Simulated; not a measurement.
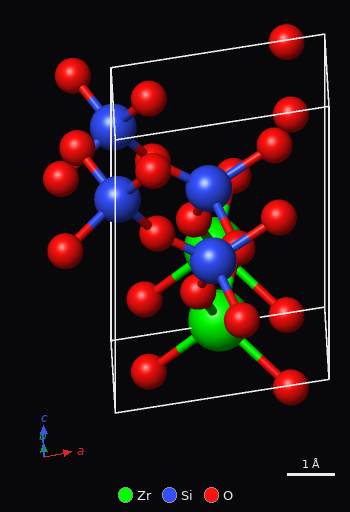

A crystal of ZrSi2O6 (a generated structure, set up in P1) (coarse preliminary run), before the relaxation. A ball-and-stick model of the cell of the calculation, reduced to other axes, repeated 1 × 2 × 1 with one cell outlined, seen from a free direction. Lengths and directions refer to the drawn axes.

Level of theory: DFT PBE, scalar-relativistic, plane waves, PAW.

The input:
```yaml
crystal:
  lattice:
    - [-5.2769404238, 0.0070517663, 0.023221067]
    - [2.6452090816, -5.0350671642, -0.0101304409]
    - [-0.0269120645, -0.0017950005, 6.1568861669]
  atoms:
    - { symbol: Zr, position: [0.4967976846, 0.9897692778, 0.014783958] }
    - { symbol: Si, position: [0.981633874, 0.5132922494, 0.3641290269] }
    - { symbol: Si, position: [0.5147964809, 0.4939072103, 0.6493242658] }
    - { symbol: O, position: [0.4295955597, 0.2471675635, 0.7986273972] }
    - { symbol: O, position: [0.2288487105, 0.4535794688, 0.5002238858] }
    - { symbol: O, position: [0.1437020883, 0.7406783368, 0.1987571162] }
    - { symbol: O, position: [0.5900493856, 0.7525818006, 0.7912544707] }
    - { symbol: O, position: [0.7839136688, 0.5758995687, 0.4788569788] }
    - { symbol: O, position: [0.8306625475, 0.233124524, 0.2040429005] }
basis:
  ecutwfc: 420
kpoints:
  mp_grid: { grid: [4, 4, 2] }
hamiltonian:
  xc: pbe
scf:
  occupations: { method: gaussian, width: 0.1 }
  lower_state_search: "off"
output:
  forces: true
  stress: true
  eigenvalues: true
relax:
  adjacent_minimum: "off"
  f_tol: 0.025
  max_steps: 60
  cell: { stress_tol: 0.25 }
```

Run as
```bash
dft run input.yaml --threads 1 --pin off --max-ram 2560MiB --backend cpu --events-out ev --progress --plain --runs-dir out
```

### Predict the outcome.

O5 moves most relative to the cell: 0.56 Å along [−1 0 1]. Largest moves by element: O 0.56 Å, Zr 0.23 Å, Si 0.18 Å. Cell: a 5.277 → 5.010 Å (−5.1 %), b 5.675 → 5.581 Å (−1.7 %), c 6.157 → 5.903 Å (−4.1 %), α 89.7° → 88.4°, β 89.5° → 90.0°, γ 62.4° → 63.3°. Volume −9.8 %. Among the contacts that change: Si2–O8 1.430 → 1.640 Å, Zr1–O4 2.132 → 1.957 Å, Zr1–O7 2.133 → 1.967 Å, Zr1–O6 2.068 → 1.957 Å. Bond angles that change, for instance: Si2–O5–Si3 162.7° → 141.9°, O5–Si2–O8 121.2° → 108.4°, O5–Si2–O9 99.6° → 110.2°. The space group (tolerance 0.01 Å) goes from P1 (No. 1) to C2 (No. 5). After 11 accepted moves (14 points after the start) the energy has fallen by 272 meV per atom. The largest force component goes from 11 to 0.011 eV/Å. Pressure: −0.69 GPa at the start and −0.02 GPa at the end. The line search rejected the trial step at point 8 of the run, counted from 0. At 2 points the geometry stayed and the basis and grid were re-selected for the new cell (energy shift of 2.6 meV per atom at most each time).

The structure at the end:

```
CELL_PARAMETERS angstrom
-5.00978 0.00010 0.00075
2.50505 -4.98651 0.07560
-0.00057 -0.09301 5.90191
ATOMIC_POSITIONS crystal
Zr 0.54228 0.00008 0.00000
Si 0.98630 0.50567 0.34532
Si 0.48049 0.49427 0.65468
O 0.43136 0.22337 0.79749
O 0.15431 0.46020 0.56871
O 0.20825 0.77675 0.20274
O 0.62820 0.75372 0.81587
O 0.69402 0.53954 0.43127
O 0.87478 0.24640 0.18393
```

After the run, drawn alike:

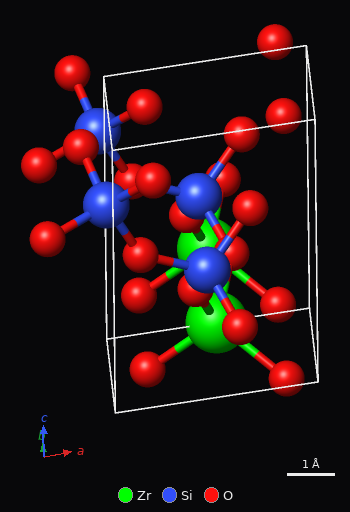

The PBE cell relaxation behind this (9 atoms in its input) took 4.3 min on one thread of AMD EPYC (Zen 3), with a peak memory of 0.45 GiB. The host was shared, and the program was a development build.
